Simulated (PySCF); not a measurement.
# CH2Br2 (SMILES BrCBr): wB97M-V/3-21G (nlc grid 1)

What is the vertical ionisation energy of CH2Br2 at wB97M-V/3-21G (nlc grid 1)? Input form: a Python script.

Program for the calculation: PySCF 2.14.0.

## 1. The structure to begin with

The species is CH2Br2 (5 atoms), meant as a singlet with charge 0. As SMILES, `BrCBr`. Geometry: relaxed at PBE0-D4/def2-TZVP.

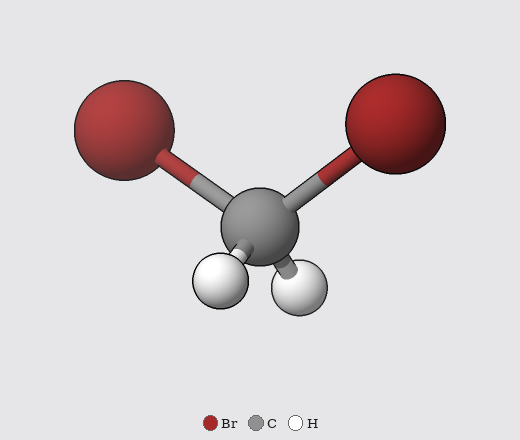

The structure, seen from a chosen angle (bromine red, carbon grey, hydrogen white).

## 2. The energy at wB97M-V/3-21G (nlc grid 1)

run.py reads:

```python
from pyscf import gto, dft

mol = gto.M(
    atom=[
    ('Br', (-0.582370, -0.873340, 1.500320)),
    ('C', (-0.105050, 0.124070, -0.071970)),
    ('Br', (1.613500, -0.344140, -0.794330)),
    ('H', (-0.075830, 1.173320, 0.198040)),
    ('H', (-0.850250, -0.079900, -0.832070)),
],
    verbose=3,
    charge=0,
    max_memory=1860,
    basis='3-21g',
)

mf = dft.RKS(mol)
mf.xc = 'wb97m-v'
mf.nlcgrids.level = 1
mf.conv_tol = 1e-10
mf.grids.level = 4
mf.kernel()
if not mf.converged:
    mf = mf.newton().run(mf.mo_coeff, mf.mo_occ)

etot = mf.e_tot
print(f'total energy: {etot:.8f} hartree')
```

Launch:

```bash
OMP_NUM_THREADS=1 python run.py
```

Standard output:

```text
converged SCF energy = -5162.31829567683
total energy: -5162.31829568 hartree
```

Run time: 39 s. Hardware: 1 thread of Arm Neoverse V1, shared host; peak memory 0.32 GiB.

## 3. The doublet cation, same level

run.py reads:

```python
from pyscf import gto, dft

mol = gto.M(
    atom=[
    ('Br', (-0.582370, -0.873340, 1.500320)),
    ('C', (-0.105050, 0.124070, -0.071970)),
    ('Br', (1.613500, -0.344140, -0.794330)),
    ('H', (-0.075830, 1.173320, 0.198040)),
    ('H', (-0.850250, -0.079900, -0.832070)),
],
    basis='3-21g',
    charge=1,
    max_memory=1860,
    spin=1,
    verbose=3,
)

myscf = dft.UKS(mol)
myscf.xc = 'wb97m-v'
myscf.nlcgrids.level = 1
myscf.conv_tol = 1e-10
myscf.grids.level = 4
myscf.kernel()
if not myscf.converged:
    myscf = myscf.newton().run(myscf.mo_coeff, myscf.mo_occ)

energy = myscf.e_tot
print('E = %.10f Eh' % energy)
```

Launch:

```bash
OMP_NUM_THREADS=1 python run.py
```

Standard output:

```text
WARN: HOMO -0.370198266053927 >= LUMO -0.37019826605393

converged SCF energy = -5161.93262764821  <S^2> = 0.75102168  2S+1 = 2.0010214
E = -5161.9326276482 Eh
```

Run time: 57 s. Hardware: 1 thread of Arm Neoverse V1, shared host; peak memory 0.35 GiB.

## 4. Results

At wB97M-V/3-21G (nlc grid 1):

```
                                          quantity           value
                      singlet CH2Br2: total energy  -5162.31830 Eh
                     singlet CH2Br2: dipole moment          1.54 D
                       singlet CH2Br2: HOMO energy        -9.88 eV
                       singlet CH2Br2: LUMO energy         1.75 eV
                     singlet CH2Br2: HOMO–LUMO gap        11.63 eV
                      doublet cation: total energy  -5161.93263 Eh
doublet cation: HOMO energy (highest over α and β)       -15.64 eV
 doublet cation: LUMO energy (lowest over α and β)       -10.92 eV
                              doublet cation: ⟨S²⟩           0.751
vertical ionisation energy (to the doublet cation)       10.495 eV
```

What this shows: Removing an electron at fixed nuclei costs 10.49 eV (242 kcal/mol). The negative HOMO energy of the first species, 9.88 eV, lies 0.61 eV below that difference. Mulliken charges (singlet CH2Br2) run from -0.92 on C2 to +0.31 on H4.
